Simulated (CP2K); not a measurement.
# 1,2,3-triazole: bond lengths and angles

1,2,3-triazole (C₂H₃N₃), its geometry optimised with PBE in CP2K. Hydrogen atoms carry no label.

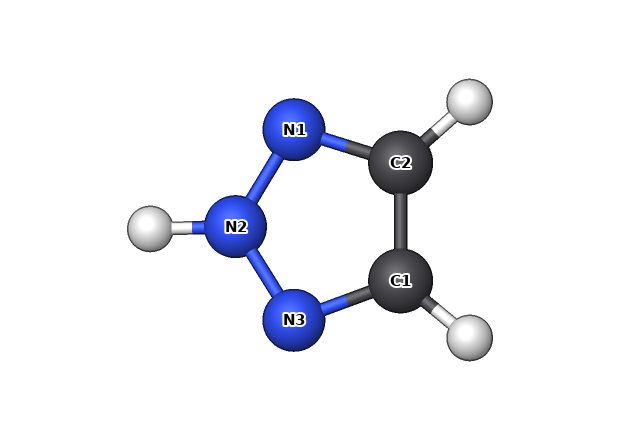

All atoms other than hydrogen lie in one plane, to within 0.01 Å. Among the bonds without hydrogen the shortest is an N–N bond with 1.334 Å, the longest a C–C bond with 1.405 Å.

| bond | length (Å) |
| --- | --- |
| C1–C2 | 1.405 |
| C1–N3 | 1.345 |
| C2–N1 | 1.344 |
| N1–N2 | 1.334 |
| N2–N3 | 1.335 |

```
   angle  degrees
C2–C1–N3    108.9
C1–C2–N1    108.9
C2–N1–N2    102.7
N1–N2–N3    117.0
C1–N3–N2    102.6
```

The run (CP2K, relaxation, PBE, C2H3N3, 8 atoms, basis TZV2P-MOLOPT) took 2.7 min on 2 threads of Arm Neoverse V2, shared host.
